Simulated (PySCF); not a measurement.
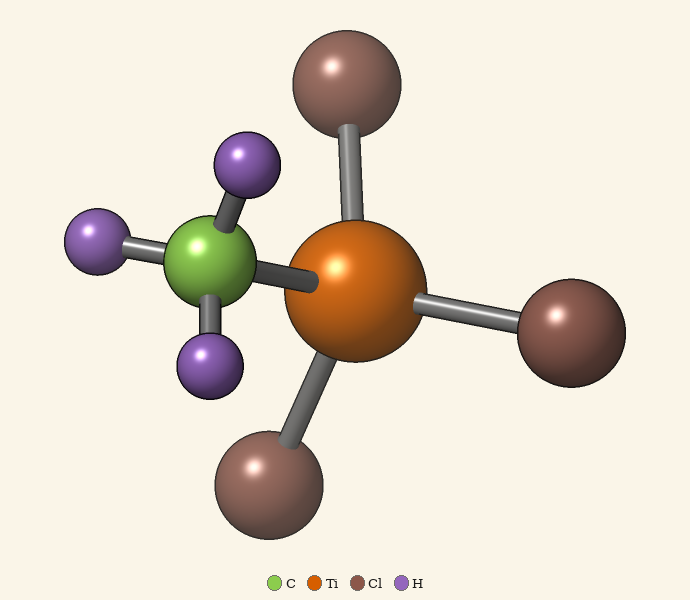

Charge 0, singlet. The geometry was computed by an optimisation with PBE0-D3(BJ)/def2-SVP. No frequency run is at hand to confirm it as a minimum. Properties computed with CAM-B3LYP/def2-SVPD, gas phase (PySCF 2.14.0). Excitations: vertical, linear response.

What is the lowest vertical singlet excitation?

3.49 eV.

What is the mean static polarisability?

92.5 bohr³.

What is the dipole moment?

1.79 D.

Give the HOMO energy (Kohn–Sham orbital) at this level.

−10.54 eV.

Run time: the TDDFT CAM-B3LYP/def2-SVPD run behind this (8 atoms in its input) took 3.8 min on one thread of Arm Neoverse N1, with a peak memory of 0.73 GiB. The host was shared with other jobs.
